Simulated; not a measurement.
Run report: CH₈BN, molecular dynamics (part 1 of 4)

The run: molecular dynamics of CH₈BN. Method and program: UKS PBE0-D4/def2-SVP.

It belongs to a series of runs on one base structure; here: dynamics from the highest image of the converged band. Figures and captions count atoms from 1; the log counts them from 0 in places.

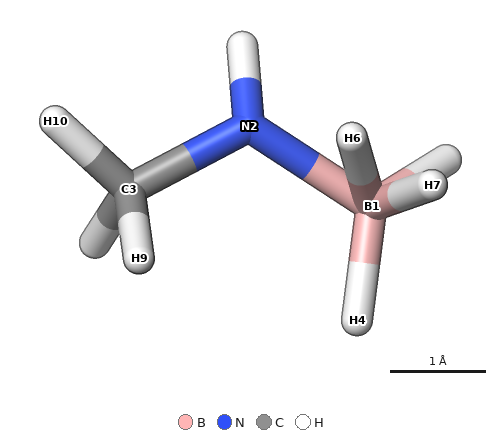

*The input geometry (stick view, seen at a tilt; atoms are numbered from 1 in the order of the input).*

Bond lengths as drawn: B–H 1.21 to 1.39 Å, B–N 1.56 Å, C–H 1.10 to 1.11 Å, C–N 1.44 Å and H–N 1.01 Å.

## The input
```yaml
crystal:
  periodic: [false, false, false]
  atoms:
    - { symbol: B, position_ang: [-0.739716, 0.98566, 0.145428] }
    - { symbol: "N", position_ang: [0.326881, -0.097377, 0.491851] }
    - { symbol: C, position_ang: [0.448205, -1.27702, -0.328306] }
    - { symbol: H, position_ang: [-1.419856, 0.748474, -0.829395] }
    - { symbol: H, position_ang: [-1.245271, 1.529674, 1.102392] }
    - { symbol: H, position_ang: [0.614377, 1.19971, -0.02155] }
    - { symbol: H, position_ang: [0.107582, 1.976609, -0.337186] }
    - { symbol: H, position_ang: [0.442395, -0.268126, 1.48385] }
    - { symbol: H, position_ang: [0.576012, -0.991658, -1.384272] }
    - { symbol: H, position_ang: [1.330816, -1.871894, -0.043465] }
    - { symbol: H, position_ang: [-0.441726, -1.93405, -0.279349] }
magnetization:
  spin_polarized: true
basis:
  gaussian: { orbitals: def2-SVP }
hamiltonian:
  xc: pbe0
  dispersion: d4
md:
  timestep: 0.5
  n_steps: 200
  ensemble: nve
  temperature: 100.0
  initial_velocities: maxwell_boltzmann
  seed: 2510
```

Machine: 2 threads of Arm Neoverse V2, 24 GiB of memory available, shared host.

Launched with:
```bash
dft run input.yaml --threads 2 --pin off --max-ram 3072MiB --backend cpu --events-out ev --progress --plain --runs-dir out
```

## Output
```
Engine: dft, aarch64-unknown-linux-gnu
Functional definition: PBE0
  parameter a = 0.25
  parameter kappa = 0.804
  parameter beta = 0.06672455060314922
  exchange = (1 - a)*pbe_x(kappa = kappa, mu = beta*pi^2/3) + a*exact_x
  correlation = pbe_c(beta = beta)
931 factors; integrals over basis functions are off by at most 5.0e-4 eV
mean field evaluation 1: about -3320.6552 eV, gradient 3.1e1 eV
mean field evaluation 2: about -3317.2363 eV, gradient 4.2e1 eV
mean field evaluation 4: about -3325.4622 eV, gradient 1.3e0 eV
mean field evaluation 8: about -3325.5010 eV, gradient 1.6e-2 eV
mean field -3325.50102231 eV, -122.2099084644 hartree, gradient 4.6e-5 eV, S^2 0.000000; 0 other end points of the search recorded, 0 dependent functions left out
the calculation of the forces begins
reference -3325.50104771 eV, -122.2099093976 hartree; 13, 13 occupied and 69, 69 virtual orbitals, 931 factors
md step     0: t =     0.00 fs  T =   100.0 K  F+E_penalty+E_count = -3325.61826434 eV  E_kin = 0.116334 eV  conserved = -3325.50193034 eV  (25 SCF iters)
these checks for a lower state are left out or cut short: starts, cluster_reference, orbital_swaps, neighbouring_geometries, increment
931 factors; integrals over basis functions are off by at most 4.9e-4 eV
mean field evaluation 16: about -3325.4961 eV, gradient 4.3e-1 eV
mean field -3325.49744030 eV, -122.2097768281 hartree, gradient 1.3e-5 eV, S^2 0.000000; 0 other end points of the search recorded, 0 dependent functions left out
the calculation of the forces begins
reference -3325.49746568 eV, -122.2097777607 hartree; 13, 13 occupied and 69, 69 virtual orbitals, 931 factors
md step     1: t =     0.50 fs  T =    97.1 K  F+E_penalty+E_count = -3325.61483935 eV  E_kin = 0.112986 eV  conserved = -3325.50185338 eV  (25 SCF iters)
[... from here on the SCF iterations and repeated set-up lines of each step are left out, up to the last step ...]
md step     2: t =     1.00 fs  T =    89.1 K  F+E_penalty+E_count = -3325.60533273 eV  E_kin = 0.103646 eV  conserved = -3325.50168650 eV  (25 SCF iters)
md step     3: t =     1.50 fs  T =    78.1 K  F+E_penalty+E_count = -3325.59230483 eV  E_kin = 0.090822 eV  conserved = -3325.50148329 eV  (25 SCF iters)
md step     4: t =     2.00 fs  T =    66.7 K  F+E_penalty+E_count = -3325.57891374 eV  E_kin = 0.077613 eV  conserved = -3325.50130097 eV  (24 SCF iters)
md step     5: t =     2.50 fs  T =    57.4 K  F+E_penalty+E_count = -3325.56801501 eV  E_kin = 0.066830 eV  conserved = -3325.50118493 eV  (24 SCF iters)
md step     6: t =     3.00 fs  T =    51.8 K  F+E_penalty+E_count = -3325.56143642 eV  E_kin = 0.060277 eV  conserved = -3325.50115952 eV  (24 SCF iters)
md step     7: t =     3.50 fs  T =    50.2 K  F+E_penalty+E_count = -3325.55958509 eV  E_kin = 0.058361 eV  conserved = -3325.50122424 eV  (24 SCF iters)
md step     8: t =     4.00 fs  T =    51.7 K  F+E_penalty+E_count = -3325.56145097 eV  E_kin = 0.060095 eV  conserved = -3325.50135579 eV  (24 SCF iters)
md step     9: t =     4.50 fs  T =    54.6 K  F+E_penalty+E_count = -3325.56497742 eV  E_kin = 0.063463 eV  conserved = -3325.50151393 eV  (25 SCF iters)
md step    10: t =     5.00 fs  T =    56.8 K  F+E_penalty+E_count = -3325.56770036 eV  E_kin = 0.066050 eV  conserved = -3325.50165081 eV  (25 SCF iters)
md step    11: t =     5.50 fs  T =    56.6 K  F+E_penalty+E_count = -3325.56750965 eV  E_kin = 0.065788 eV  conserved = -3325.50172126 eV  (25 SCF iters)
md step    12: t =     6.00 fs  T =    53.0 K  F+E_penalty+E_count = -3325.56335775 eV  E_kin = 0.061662 eV  conserved = -3325.50169550 eV  (25 SCF iters)
md step    13: t =     6.50 fs  T =    46.5 K  F+E_penalty+E_count = -3325.55571231 eV  E_kin = 0.054140 eV  conserved = -3325.50157231 eV  (25 SCF iters)
md step    14: t =     7.00 fs  T =    38.8 K  F+E_penalty+E_count = -3325.54655081 eV  E_kin = 0.045164 eV  conserved = -3325.50138725 eV  (25 SCF iters)
md step    15: t =     7.50 fs  T =    32.3 K  F+E_penalty+E_count = -3325.53878558 eV  E_kin = 0.037579 eV  conserved = -3325.50120693 eV  (25 SCF iters)
md step    16: t =     8.00 fs  T =    29.3 K  F+E_penalty+E_count = -3325.53522580 eV  E_kin = 0.034122 eV  conserved = -3325.50110427 eV  (25 SCF iters)
md step    17: t =     8.50 fs  T =    31.2 K  F+E_penalty+E_count = -3325.53746095 eV  E_kin = 0.036337 eV  conserved = -3325.50112350 eV  (24 SCF iters)
md step    18: t =     9.00 fs  T =    37.8 K  F+E_penalty+E_count = -3325.54519081 eV  E_kin = 0.043935 eV  conserved = -3325.50125605 eV  (25 SCF iters)
md step    19: t =     9.50 fs  T =    47.2 K  F+E_penalty+E_count = -3325.55635557 eV  E_kin = 0.054910 eV  conserved = -3325.50144539 eV  (24 SCF iters)
md step    20: t =    10.00 fs  T =    57.1 K  F+E_penalty+E_count = -3325.56799619 eV  E_kin = 0.066379 eV  conserved = -3325.50161720 eV  (26 SCF iters)
md step    21: t =    10.50 fs  T =    65.1 K  F+E_penalty+E_count = -3325.57739517 eV  E_kin = 0.075681 eV  conserved = -3325.50171433 eV  (25 SCF iters)
md step    22: t =    11.00 fs  T =    69.8 K  F+E_penalty+E_count = -3325.58297166 eV  E_kin = 0.081256 eV  conserved = -3325.50171614 eV  (25 SCF iters)
md step    23: t =    11.50 fs  T =    71.3 K  F+E_penalty+E_count = -3325.58462690 eV  E_kin = 0.082990 eV  conserved = -3325.50163706 eV  (25 SCF iters)
md step    24: t =    12.00 fs  T =    70.5 K  F+E_penalty+E_count = -3325.58354454 eV  E_kin = 0.082032 eV  conserved = -3325.50151248 eV  (25 SCF iters)
md step    25: t =    12.50 fs  T =    69.0 K  F+E_penalty+E_count = -3325.58164950 eV  E_kin = 0.080266 eV  conserved = -3325.50138324 eV  (25 SCF iters)
md step    26: t =    13.00 fs  T =    68.5 K  F+E_penalty+E_count = -3325.58096866 eV  E_kin = 0.079685 eV  conserved = -3325.50128352 eV  (25 SCF iters)
md step    27: t =    13.50 fs  T =    70.4 K  F+E_penalty+E_count = -3325.58308106 eV  E_kin = 0.081846 eV  conserved = -3325.50123522 eV  (25 SCF iters)
md step    28: t =    14.00 fs  T =    75.2 K  F+E_penalty+E_count = -3325.58875955 eV  E_kin = 0.087513 eV  conserved = -3325.50124632 eV  (25 SCF iters)
md step    29: t =    14.50 fs  T =    83.0 K  F+E_penalty+E_count = -3325.59783795 eV  E_kin = 0.096527 eV  conserved = -3325.50131131 eV  (25 SCF iters)
md step    30: t =    15.00 fs  T =    92.7 K  F+E_penalty+E_count = -3325.60929891 eV  E_kin = 0.107886 eV  conserved = -3325.50141296 eV  (25 SCF iters)
md step    31: t =    15.50 fs  T =   103.2 K  F+E_penalty+E_count = -3325.62155750 eV  E_kin = 0.120033 eV  conserved = -3325.50152400 eV  (25 SCF iters)
md step    32: t =    16.00 fs  T =   112.9 K  F+E_penalty+E_count = -3325.63290749 eV  E_kin = 0.131297 eV  conserved = -3325.50161026 eV  (25 SCF iters)
md step    33: t =    16.50 fs  T =   120.7 K  F+E_penalty+E_count = -3325.64207023 eV  E_kin = 0.140433 eV  conserved = -3325.50163719 eV  (26 SCF iters)
md step    34: t =    17.00 fs  T =   126.5 K  F+E_penalty+E_count = -3325.64873034 eV  E_kin = 0.147148 eV  conserved = -3325.50158257 eV  (26 SCF iters)
md step    35: t =    17.50 fs  T =   131.0 K  F+E_penalty+E_count = -3325.65386546 eV  E_kin = 0.152415 eV  conserved = -3325.50145000 eV  (26 SCF iters)
md step    36: t =    18.00 fs  T =   136.1 K  F+E_penalty+E_count = -3325.65966033 eV  E_kin = 0.158383 eV  conserved = -3325.50127756 eV  (26 SCF iters)
md step    37: t =    18.50 fs  T =   144.2 K  F+E_penalty+E_count = -3325.66889861 eV  E_kin = 0.167770 eV  conserved = -3325.50112840 eV  (26 SCF iters)
md step    38: t =    19.00 fs  T =   157.2 K  F+E_penalty+E_count = -3325.68398461 eV  E_kin = 0.182921 eV  conserved = -3325.50106339 eV  (26 SCF iters)
md step    39: t =    19.50 fs  T =   176.1 K  F+E_penalty+E_count = -3325.70601393 eV  E_kin = 0.204906 eV  conserved = -3325.50110820 eV  (26 SCF iters)
md step    40: t =    20.00 fs  T =   200.4 K  F+E_penalty+E_count = -3325.73437920 eV  E_kin = 0.233142 eV  conserved = -3325.50123710 eV  (26 SCF iters)
md step    41: t =    20.50 fs  T =   228.4 K  F+E_penalty+E_count = -3325.76715327 eV  E_kin = 0.265754 eV  conserved = -3325.50139904 eV  (27 SCF iters, 3 dispersion substeps)
md step    42: t =    21.00 fs  T =   258.3 K  F+E_penalty+E_count = -3325.80199520 eV  E_kin = 0.300467 eV  conserved = -3325.50152847 eV  (29 SCF iters, 3 dispersion substeps)
md step    43: t =    21.50 fs  T =   288.1 K  F+E_penalty+E_count = -3325.83675512 eV  E_kin = 0.335165 eV  conserved = -3325.50159059 eV  (29 SCF iters, 3 dispersion substeps)
md step    44: t =    22.00 fs  T =   316.8 K  F+E_penalty+E_count = -3325.87007499 eV  E_kin = 0.368513 eV  conserved = -3325.50156204 eV  (29 SCF iters, 3 dispersion substeps)
md step    45: t =    22.50 fs  T =   344.7 K  F+E_penalty+E_count = -3325.90242681 eV  E_kin = 0.400959 eV  conserved = -3325.50146734 eV  (28 SCF iters, 3 dispersion substeps)
md step    46: t =    23.00 fs  T =   373.1 K  F+E_penalty+E_count = -3325.93542212 eV  E_kin = 0.434076 eV  conserved = -3325.50134641 eV  (30 SCF iters, 3 dispersion substeps)
md step    47: t =    23.50 fs  T =   403.8 K  F+E_penalty+E_count = -3325.97099156 eV  E_kin = 0.469752 eV  conserved = -3325.50124004 eV  (30 SCF iters, 3 dispersion substeps)
md step    48: t =    24.00 fs  T =   438.1 K  F+E_penalty+E_count = -3326.01081210 eV  E_kin = 0.509630 eV  conserved = -3325.50118242 eV  (29 SCF iters, 3 dispersion substeps)
md step    49: t =    24.50 fs  T =   476.7 K  F+E_penalty+E_count = -3326.05579643 eV  E_kin = 0.554602 eV  conserved = -3325.50119418 eV  (28 SCF iters, 3 dispersion substeps)
md step    50: t =    25.00 fs  T =   519.6 K  F+E_penalty+E_count = -3326.10576915 eV  E_kin = 0.604490 eV  conserved = -3325.50127916 eV  (29 SCF iters, 3 dispersion substeps)
md step    51: t =    25.50 fs  T =   565.6 K  F+E_penalty+E_count = -3326.15940997 eV  E_kin = 0.657987 eV  conserved = -3325.50142300 eV  (29 SCF iters, 3 dispersion substeps)
md step    52: t =    26.00 fs  T =   612.8 K  F+E_penalty+E_count = -3326.21448465 eV  E_kin = 0.712889 eV  conserved = -3325.50159536 eV  (29 SCF iters, 3 dispersion substeps)
md step    53: t =    26.50 fs  T =   658.9 K  F+E_penalty+E_count = -3326.26833253 eV  E_kin = 0.766578 eV  conserved = -3325.50175440 eV  (29 SCF iters, 3 dispersion substeps)
md step    54: t =    27.00 fs  T =   702.0 K  F+E_penalty+E_count = -3326.31853332 eV  E_kin = 0.816677 eV  conserved = -3325.50185602 eV  (29 SCF iters, 3 dispersion substeps)
md step    55: t =    27.50 fs  T =   740.7 K  F+E_penalty+E_count = -3326.36360547 eV  E_kin = 0.861739 eV  conserved = -3325.50186642 eV  (29 SCF iters, 3 dispersion substeps)
md step    56: t =    28.00 fs  T =   775.1 K  F+E_penalty+E_count = -3326.40351993 eV  E_kin = 0.901741 eV  conserved = -3325.50177868 eV  (29 SCF iters, 3 dispersion substeps)
md step    57: t =    28.50 fs  T =   806.4 K  F+E_penalty+E_count = -3326.43977896 eV  E_kin = 0.938155 eV  conserved = -3325.50162413 eV  (29 SCF iters, 3 dispersion substeps)
md step    58: t =    29.00 fs  T =   836.8 K  F+E_penalty+E_count = -3326.47489776 eV  E_kin = 0.973428 eV  conserved = -3325.50146975 eV  (29 SCF iters, 3 dispersion substeps)
md step    59: t =    29.50 fs  T =   868.2 K  F+E_penalty+E_count = -3326.51135555 eV  E_kin = 1.009962 eV  conserved = -3325.50139343 eV  (29 SCF iters, 3 dispersion substeps)
md step    60: t =    30.00 fs  T =   901.7 K  F+E_penalty+E_count = -3326.55040358 eV  E_kin = 1.048958 eV  conserved = -3325.50144549 eV  (26 SCF iters, 3 dispersion substeps)
md step    61: t =    30.50 fs  T =   936.7 K  F+E_penalty+E_count = -3326.59131116 eV  E_kin = 1.089694 eV  conserved = -3325.50161763 eV  (29 SCF iters, 3 dispersion substeps)
md step    62: t =    31.00 fs  T =   971.0 K  F+E_penalty+E_count = -3326.63149545 eV  E_kin = 1.129651 eV  conserved = -3325.50184456 eV  (30 SCF iters, 3 dispersion substeps)
md step    63: t =    31.50 fs  T =  1001.8 K  F+E_penalty+E_count = -3326.66751816 eV  E_kin = 1.165482 eV  conserved = -3325.50203603 eV  (30 SCF iters, 3 dispersion substeps)
md step    64: t =    32.00 fs  T =  1026.7 K  F+E_penalty+E_count = -3326.69646379 eV  E_kin = 1.194344 eV  conserved = -3325.50212004 eV  (30 SCF iters, 3 dispersion substeps)
md step    65: t =    32.50 fs  T =  1044.4 K  F+E_penalty+E_count = -3326.71705138 eV  E_kin = 1.214981 eV  conserved = -3325.50207080 eV  (30 SCF iters, 3 dispersion substeps)
md step    66: t =    33.00 fs  T =  1055.7 K  F+E_penalty+E_count = -3326.73004652 eV  E_kin = 1.228135 eV  conserved = -3325.50191192 eV  (30 SCF iters, 3 dispersion substeps)
md step    67: t =    33.50 fs  T =  1062.6 K  F+E_penalty+E_count = -3326.73791723 eV  E_kin = 1.236219 eV  conserved = -3325.50169835 eV  (30 SCF iters, 3 dispersion substeps)
md step    68: t =    34.00 fs  T =  1068.0 K  F+E_penalty+E_count = -3326.74398526 eV  E_kin = 1.242492 eV  conserved = -3325.50149356 eV  (25 SCF iters, 3 dispersion substeps)
md step    69: t =    34.50 fs  T =  1074.6 K  F+E_penalty+E_count = -3326.75143298 eV  E_kin = 1.250083 eV  conserved = -3325.50134961 eV  (25 SCF iters, 3 dispersion substeps)
md step    70: t =    35.00 fs  T =  1084.1 K  F+E_penalty+E_count = -3326.76248135 eV  E_kin = 1.261186 eV  conserved = -3325.50129556 eV  (25 SCF iters, 3 dispersion substeps)
md step    71: t =    35.50 fs  T =  1097.3 K  F+E_penalty+E_count = -3326.77792433 eV  E_kin = 1.276589 eV  conserved = -3325.50133528 eV  (24 SCF iters, 3 dispersion substeps)
md step    72: t =    36.00 fs  T =  1113.7 K  F+E_penalty+E_count = -3326.79706346 eV  E_kin = 1.295612 eV  conserved = -3325.50145165 eV  (24 SCF iters, 3 dispersion substeps)
md step    73: t =    36.50 fs  T =  1131.5 K  F+E_penalty+E_count = -3326.81798290 eV  E_kin = 1.316370 eV  conserved = -3325.50161318 eV  (25 SCF iters, 3 dispersion substeps)
md step    74: t =    37.00 fs  T =  1148.7 K  F+E_penalty+E_count = -3326.83805837 eV  E_kin = 1.336278 eV  conserved = -3325.50178084 eV  (24 SCF iters, 3 dispersion substeps)
md step    75: t =    37.50 fs  T =  1162.8 K  F+E_penalty+E_count = -3326.85459562 eV  E_kin = 1.352684 eV  conserved = -3325.50191181 eV  (26 SCF iters, 3 dispersion substeps)
md step    76: t =    38.00 fs  T =  1172.1 K  F+E_penalty+E_count = -3326.86551860 eV  E_kin = 1.363552 eV  conserved = -3325.50196654 eV  (26 SCF iters, 3 dispersion substeps)
md step    77: t =    38.50 fs  T =  1176.0 K  F+E_penalty+E_count = -3326.86998950 eV  E_kin = 1.368069 eV  conserved = -3325.50192077 eV  (25 SCF iters, 3 dispersion substeps)
md step    78: t =    39.00 fs  T =  1175.0 K  F+E_penalty+E_count = -3326.86876286 eV  E_kin = 1.366981 eV  conserved = -3325.50178137 eV  (25 SCF iters, 3 dispersion substeps)
md step    79: t =    39.50 fs  T =  1171.2 K  F+E_penalty+E_count = -3326.86404804 eV  E_kin = 1.362455 eV  conserved = -3325.50159296 eV  (26 SCF iters, 3 dispersion substeps)
md step    80: t =    40.00 fs  T =  1166.8 K  F+E_penalty+E_count = -3326.85879094 eV  E_kin = 1.357364 eV  conserved = -3325.50142727 eV  (27 SCF iters, 3 dispersion substeps)
md step    81: t =    40.50 fs  T =  1164.1 K  F+E_penalty+E_count = -3326.85555831 eV  E_kin = 1.354206 eV  conserved = -3325.50135232 eV  (26 SCF iters, 3 dispersion substeps)
md step    82: t =    41.00 fs  T =  1164.0 K  F+E_penalty+E_count = -3326.85549194 eV  E_kin = 1.354094 eV  conserved = -3325.50139786 eV  (26 SCF iters, 3 dispersion substeps)
md step    83: t =    41.50 fs  T =  1165.9 K  F+E_penalty+E_count = -3326.85785918 eV  E_kin = 1.356322 eV  conserved = -3325.50153750 eV  (25 SCF iters, 3 dispersion substeps)
md step    84: t =    42.00 fs  T =  1168.0 K  F+E_penalty+E_count = -3326.86045978 eV  E_kin = 1.358758 eV  conserved = -3325.50170152 eV  (25 SCF iters, 3 dispersion substeps)
md step    85: t =    42.50 fs  T =  1168.1 K  F+E_penalty+E_count = -3326.86068757 eV  E_kin = 1.358873 eV  conserved = -3325.50181416 eV  (25 SCF iters, 3 dispersion substeps)
md step    86: t =    43.00 fs  T =  1164.6 K  F+E_penalty+E_count = -3326.85670363 eV  E_kin = 1.354877 eV  conserved = -3325.50182687 eV  (26 SCF iters, 3 dispersion substeps)
md step    87: t =    43.50 fs  T =  1157.4 K  F+E_penalty+E_count = -3326.84819688 eV  E_kin = 1.346461 eV  conserved = -3325.50173604 eV  (25 SCF iters, 3 dispersion substeps)
md step    88: t =    44.00 fs  T =  1147.5 K  F+E_penalty+E_count = -3326.83647113 eV  E_kin = 1.334895 eV  conserved = -3325.50157568 eV  (26 SCF iters, 3 dispersion substeps)
md step    89: t =    44.50 fs  T =  1136.9 K  F+E_penalty+E_count = -3326.82394173 eV  E_kin = 1.322543 eV  conserved = -3325.50139827 eV  (26 SCF iters, 3 dispersion substeps)
md step    90: t =    45.00 fs  T =  1127.9 K  F+E_penalty+E_count = -3326.81333334 eV  E_kin = 1.312080 eV  conserved = -3325.50125314 eV  (26 SCF iters, 3 dispersion substeps)
md step    91: t =    45.50 fs  T =  1122.4 K  F+E_penalty+E_count = -3326.80691048 eV  E_kin = 1.305739 eV  conserved = -3325.50117174 eV  (26 SCF iters, 3 dispersion substeps)
md step    92: t =    46.00 fs  T =  1121.6 K  F+E_penalty+E_count = -3326.80596951 eV  E_kin = 1.304805 eV  conserved = -3325.50116421 eV  (26 SCF iters, 3 dispersion substeps)
md step    93: t =    46.50 fs  T =  1125.6 K  F+E_penalty+E_count = -3326.81065851 eV  E_kin = 1.309434 eV  conserved = -3325.50122403 eV  (26 SCF iters, 3 dispersion substeps)
md step    94: t =    47.00 fs  T =  1133.6 K  F+E_penalty+E_count = -3326.82006416 eV  E_kin = 1.318729 eV  conserved = -3325.50133472 eV  (25 SCF iters, 3 dispersion substeps)
md step    95: t =    47.50 fs  T =  1144.1 K  F+E_penalty+E_count = -3326.83246879 eV  E_kin = 1.330995 eV  conserved = -3325.50147362 eV  (25 SCF iters, 3 dispersion substeps)
md step    96: t =    48.00 fs  T =  1155.4 K  F+E_penalty+E_count = -3326.84571983 eV  E_kin = 1.344109 eV  conserved = -3325.50161129 eV  (26 SCF iters, 3 dispersion substeps)
md step    97: t =    48.50 fs  T =  1165.6 K  F+E_penalty+E_count = -3326.85770014 eV  E_kin = 1.355986 eV  conserved = -3325.50171390 eV  (25 SCF iters, 3 dispersion substeps)
md step    98: t =    49.00 fs  T =  1173.4 K  F+E_penalty+E_count = -3326.86686160 eV  E_kin = 1.365112 eV  conserved = -3325.50174985 eV  (25 SCF iters, 3 dispersion substeps)
md step    99: t =    49.50 fs  T =  1178.5 K  F+E_penalty+E_count = -3326.87270678 eV  E_kin = 1.371004 eV  conserved = -3325.50170328 eV  (26 SCF iters, 3 dispersion substeps)
md step   100: t =    50.00 fs  T =  1181.4 K  F+E_penalty+E_count = -3326.87600965 eV  E_kin = 1.374421 eV  conserved = -3325.50158855 eV  (26 SCF iters, 3 dispersion substeps)
md step   101: t =    50.50 fs  T =  1183.8 K  F+E_penalty+E_count = -3326.87856942 eV  E_kin = 1.377115 eV  conserved = -3325.50145402 eV  (26 SCF iters, 3 dispersion substeps)
md step   102: t =    51.00 fs  T =  1187.2 K  F+E_penalty+E_count = -3326.88246136 eV  E_kin = 1.381096 eV  conserved = -3325.50136487 eV  (27 SCF iters, 3 dispersion substeps)
```

Timing: the PBE0-D4/def2-SVP dynamics run behind this (11 atoms in its input) took 5.3 min of wall time on 2 threads of Arm Neoverse V2. The machine was shared, so the time is rough. The program was a development build.
